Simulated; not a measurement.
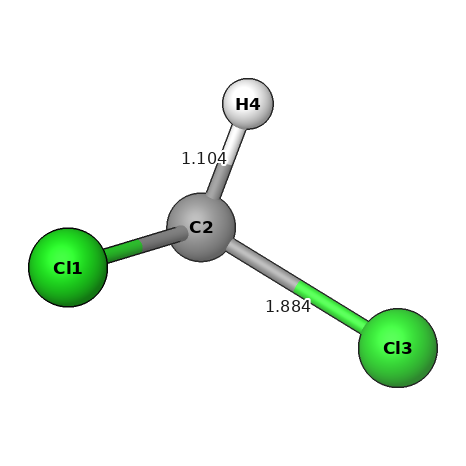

The numbers beside the sticks are distances in Å. Sticks don't show bond order. The species has charge −1 and is a spin singlet. The computed structure is the end point of a PBE0-D4/def2-TZVPD optimisation. No frequency run is at hand to confirm it as a minimum.

> Which of the marked bonds are single, double, triple or aromatic?

C2–Cl3 single; C2–H4 single. This is one Lewis structure.

> Give the structure as SMILES.

Cl[CH-]Cl

Timing: the PBE0-D4/def2-TZVPD relaxation behind this (4 atoms in its input) took 13 s (wall time) on 2 threads of Arm Neoverse V2. The host was shared, and the program was a development build.
